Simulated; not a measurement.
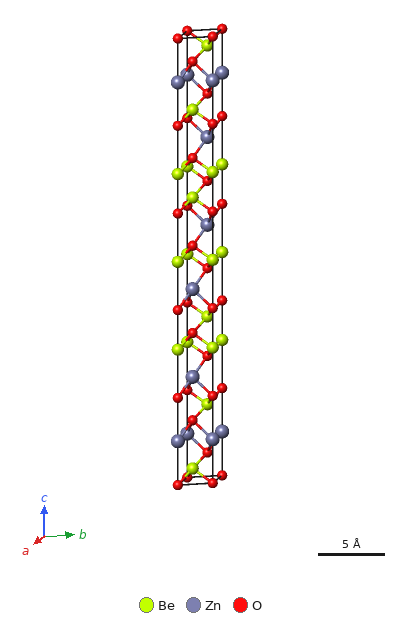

Figure 1. The structure as given in the input (ball-and-stick view of the cell 3 times as large as that of the calculation, set on its symmetry axes, seen slightly off an axis).

**Be3Zn2O5: single-point calculation**

- system: Be3Zn2O5 (R-3m, 10 atoms in the cell)
- method: DFT, PBE, plane waves, PAW

The structure was made by a generator, so it may or may not be a known phase.

Input
```yaml
crystal:
  lattice:
    - [1.377332929, 0.7952035373, 11.6679423258]
    - [-1.377332929, 0.7952035373, 11.6679423258]
    - [0.0, -1.5904070746, 11.6679423258]
  atoms:
    - { symbol: Be, position: [0.6966091829, 0.6966091829, 0.6966091829] }
    - { symbol: Be, position: [0.3033908171, 0.3033908171, 0.3033908171] }
    - { symbol: Be, position: [0.5, 0.5, 0.5] }
    - { symbol: Zn, position: [0.0982333138, 0.0982333138, 0.0982333138] }
    - { symbol: Zn, position: [0.9017666862, 0.9017666862, 0.9017666862] }
    - { symbol: O, position: [0.3918549707, 0.3918549707, 0.3918549707] }
    - { symbol: O, position: [0.0, 0.0, 0.0] }
    - { symbol: O, position: [0.6081450293, 0.6081450293, 0.6081450293] }
    - { symbol: O, position: [0.1954317577, 0.1954317577, 0.1954317577] }
    - { symbol: O, position: [0.8045682423, 0.8045682423, 0.8045682423] }
basis:
  ecutwfc: 420
kpoints:
  mp_grid: { grid: [12, 12, 12] }
hamiltonian:
  xc: pbe
scf:
  occupations: { method: gaussian, width: 0.02 }
  mixing_beta: 400
  max_iter: 60
output:
  forces: true
  eigenvalues: true
  stress: true
```

Launched with:
```bash
dft run input.yaml --threads 1 --pin off --max-ram 2560MiB --backend cpu --events-out ev --progress --plain --runs-dir out
```

Log
```
Error: YAML parse error: error: line 25 column 3: unknown field `mixing_beta`, expected one of max_iter, algorithm, n_extra_bands, self_checks, convergence, lower_state_search, omitted_lower_state_checks, lower_solution_reach, mixing, occupations, eigensolver, initial_density, exx
  --> <input>:25:3
   |
23 | scf:
24 |   occupations: { method: gaussian, width: 0.02 }
25 |   mixing_beta: 400
   |   ^ unknown field `mixing_beta`, expected one of max_iter, algorithm, n_extra_bands, self_checks, convergence, lower_state_search, omitted_lower_state_checks, lower_solution_reach, mixing, occupations, eigensolver, initial_density, exx
26 |   max_iter: 60
27 | output:
   |
```

Outcome

```json
{"quantity": "outcome", "value": "refused by the program"}
{"quantity": "space group (tolerance 0.01 Å)", "value": "R-3m (166)"}
{"quantity": "hardware", "value": "1 thread of Intel Xeon @ 2.50GHz (Skylake/Cascade Lake), 189 GiB of memory available, shared host"}
```

Diagnosis

This input holds a deliberate fault: a keyword of another program (`scf.mixing_beta`). The program refused the input: “YAML parse error: error: line 25 column 3: unknown field `mixing_beta`, expected one of max_iter, algorithm, n_extra_bands, self_checks, convergence, lower_state_search, omitted_lower_state_checks, lower_solution_reach, mixing, occupations, eigensolver, initial_density, exx --> <input>:25:3 | 23 | scf: 24 | …”

The run behind this (10 atoms in its input) lasted 0.14 s of wall time on one thread of Intel Xeon at 2.5 GHz (Skylake/Cascade Lake). The machine was shared with other jobs. The program was a development build.
